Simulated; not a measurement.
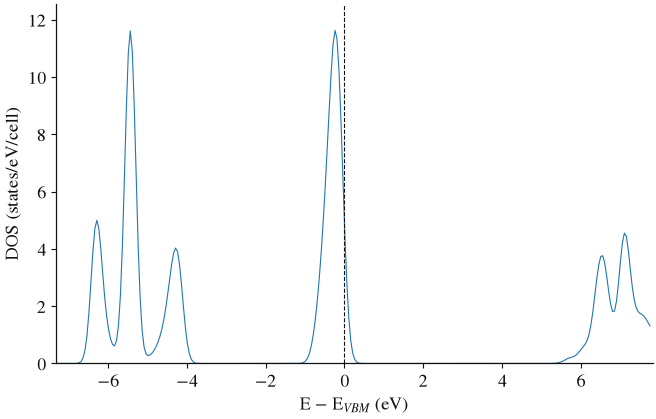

Density of states. Energies are counted from the top of the valence band. The curve is built from the levels of the k mesh with Gaussians 0.3 eV wide, which also blur the band edges.

System: CsBH4, space group I-4 (No. 82), 6 atoms in the cell, InPS4-82 type type.

```cif
data_structure
_symmetry_space_group_name_H-M 'P 1'
_symmetry_Int_Tables_number 1
_cell_length_a 5.3902
_cell_length_b 5.3902
_cell_length_c 5.3902
_cell_angle_alpha 120.603
_cell_angle_beta 120.603
_cell_angle_gamma 88.959
_cell_volume 109.71
loop_
_atom_site_label
_atom_site_type_symbol
_atom_site_fract_x
_atom_site_fract_y
_atom_site_fract_z
_atom_site_occupancy
Cs1 Cs 0.00000 0.00000 0.00000 1
B1 B 0.75000 0.25000 0.50000 1
H1 H 0.03178 0.34257 0.68893 1
H2 H 0.65364 0.34285 0.31107 1
H3 H 0.65715 0.96822 0.31079 1
H4 H 0.65743 0.34636 0.68921 1
```

Level of theory: DFT, PBEsol, plane waves, PAW, no spin polarisation, 8×8×8 k mesh, 420 eV cutoff, Fermi-Dirac smearing of 0.03 eV.

### Is there a gap at the Fermi level, and how wide?

There is a gap; over the k points computed it is 5.51 eV (indirect; the smallest direct gap is 5.82 eV).

### How wide is the upper valence band?

The upper group of valence states starts about 0.8 eV under the valence-band top, with a gap beneath it; it holds about 6 electrons a cell.

Cost: the PBEsol single point behind this (6 atoms in its input) took 5.5 s on 2 threads of AMD EPYC 7R13 (Zen 3), with a peak memory of 0.56 GiB. Command: `dft run input.yaml --threads 2 --pin off --max-ram 29491MiB --backend cpu --events-out ev --progress --plain --runs-dir out`. The host was shared, so the time is rough. The program was a development build.
